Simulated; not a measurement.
# C₂H₉AlBBrSi: what the fields show

Input file:

```
crystal:
  periodic: [false, false, false]
  atoms:
    - { symbol: Al, position_ang: [-2.2187, -1.2866, 0.604] }
    - { symbol: C, position_ang: [-0.382, -1.0472, -0.074] }
    - { symbol: C, position_ang: [0.2632, 0.2686, 0.3462] }
    - { symbol: Si, position_ang: [2.2083, 0.2207, -0.0179] }
    - { symbol: B, position_ang: [-0.3357, 1.5445, -0.3745] }
    - { symbol: Br, position_ang: [-0.4147, 1.7277, -2.3559] }
    - { symbol: H, position_ang: [-2.7533, -0.1662, 1.6612] }
    - { symbol: H, position_ang: [-3.3353, -1.6704, -0.4752] }
    - { symbol: H, position_ang: [-0.3695, -1.1302, -1.1375] }
    - { symbol: H, position_ang: [-1.44924, -2.47095, 1.21787] }
    - { symbol: H, position_ang: [0.1798, 0.389, 1.4802] }
    - { symbol: H, position_ang: [2.3595, 0.0379, -1.4424] }
    - { symbol: H, position_ang: [2.7165, 1.4915, 0.405] }
    - { symbol: H, position_ang: [2.7186, -0.9047, 0.7249] }
    - { symbol: H, position_ang: [-0.8354, 2.3814, 0.3065] }
magnetization:
  spin_polarized: true
basis:
  gaussian: { orbitals: def2-SVP }
hamiltonian:
  xc: pbe
relax:
  f_tol: 0.02
  max_steps: 50
output:
  orbitals: {}
```

Command:

```sh
dft run input.yaml --threads 4 --pin off --max-ram 5120MiB --backend cpu --events-out ev --progress --plain --runs-dir out
```

The fields are those of the relaxed geometry.

All numbers below come from UKS PBE/def2-SVP.

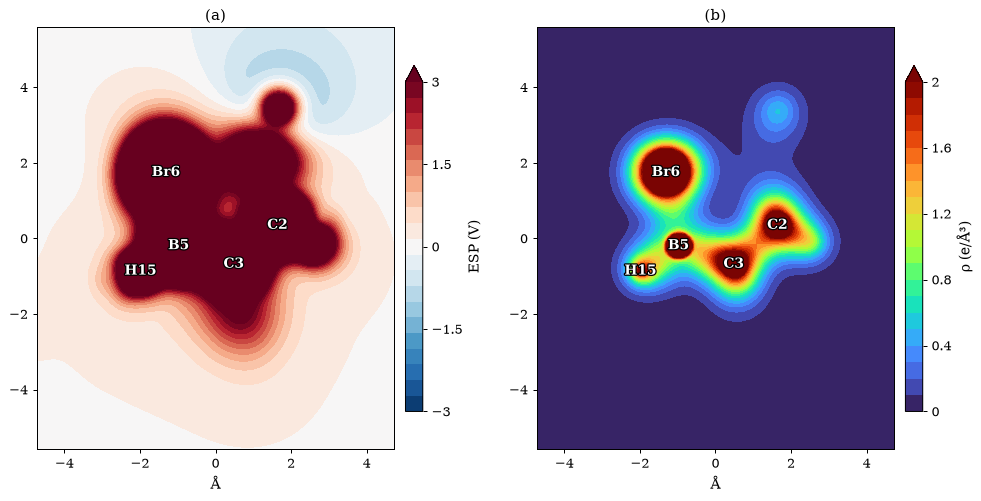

Figure 1. (a) electrostatic potential; (b) electron density on the plane of atoms C2, C3 and B5.

Read the bonding off the picture.

Answer. Atoms in the plane: C, B, Br and H.
C–B (1.54 Å): ρ at the midpoint is about 1.5 e/Å³.
C–C (1.55 Å): the density is about 1.5 e/Å³ at the midpoint.
B–Br (1.97 Å): ρ is about 0.99 e/Å³ halfway, with its minimum of 0.78 e/Å³ about 0.6 Å from B.
In this plane, outside the dense part of the molecule, the potential is most negative (−0.8 V) near H8, which lies off the plane.

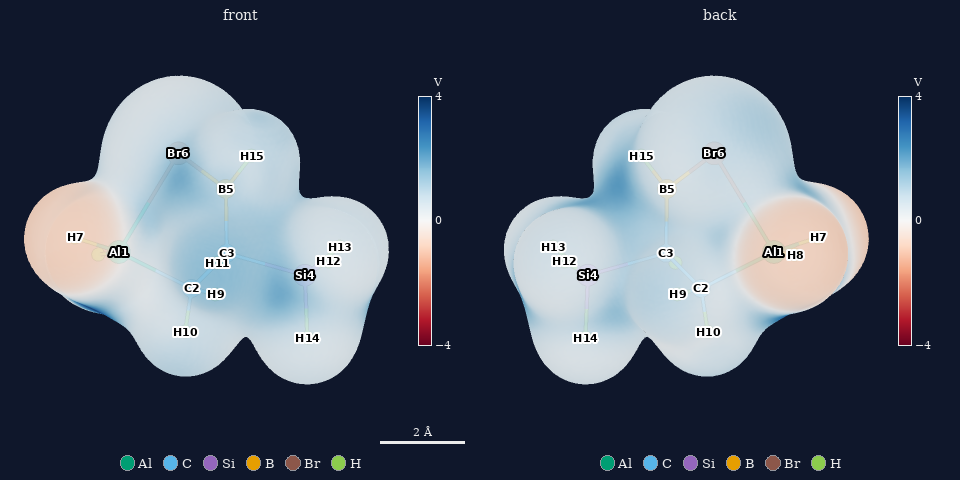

Figure 2. The electrostatic potential painted on the density surface at 0.004 e/bohr³, seen from the front and from behind; red is negative and blue positive.

Which sites attract a positive test charge, and which a negative one?

Answer. A positive charge is drawn to the negative regions and a negative charge to the positive ones. The most negative region (about −0.8 V, or −18 kcal/mol for a unit charge) lies over H7 and H8, the most positive (about +3.1 V, or +71 kcal/mol for a unit charge) over Al1.

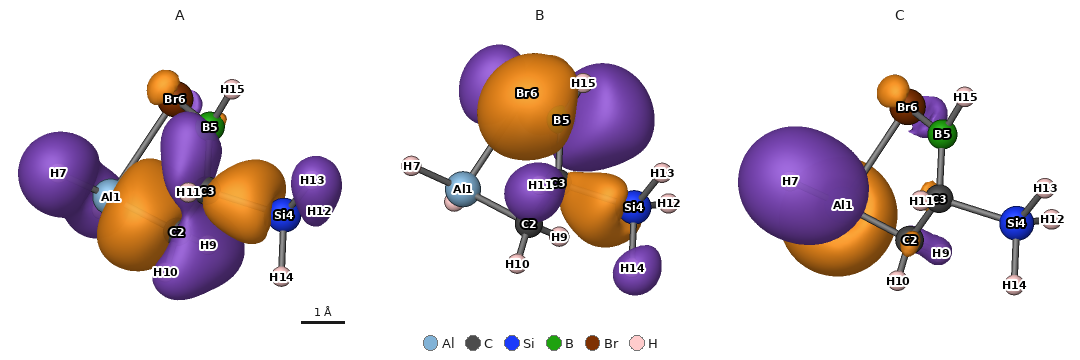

Figure 3. Three frontier orbitals at ±0.08 Å⁻³ᐟ² (orange and purple are the two phases), in no order.

Order the three orbitals by energy and name them.

Answer. C is the HOMO−1 (−6.53 eV). Its weight (Hirshfeld) is mainly on Al1 (about 35 %), H8 (about 30 %) and H7 (about 30 %). A is the HOMO (−6.01 eV). Its weight (Hirshfeld) is mainly on C2 (about 35 %), Al1 (about 20 %), C3 (about 10 %), H7 (about 10 %) and Si4 (about 5 %). B is the LUMO (−2.83 eV). By Hirshfeld shares it lies mainly on B5 (about 50 %), Br6 (about 15 %), C3 (about 10 %), Si4 (about 10 %) and H15 (about 5 %).

What is the HOMO–LUMO gap?

Answer. 3.18 eV between the orbital energies.

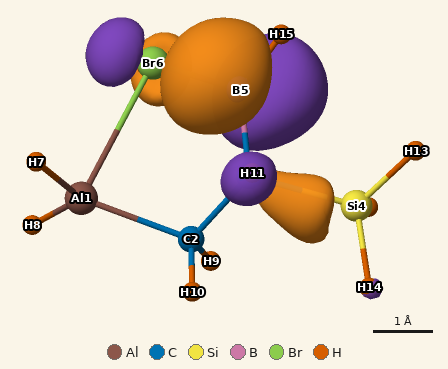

Figure 4. One frontier orbital at ±0.15 Å⁻³ᐟ² (orange and purple are the two phases), seen across its widest extent.

Which orbital is it: HOMO or LUMO?

Answer. The LUMO, at −2.83 eV. It lies mainly on B5 (about 50 %), Br6 (about 15 %), C3 (about 10 %), Si4 (about 10 %) and H15 (about 5 %).

Cost: the PBE/def2-SVP relaxation behind this (15 atoms in its input) needed 4.5 min of wall time on 4 threads of Arm Neoverse N1. The host was shared, so the time is rough. The program was a development build.
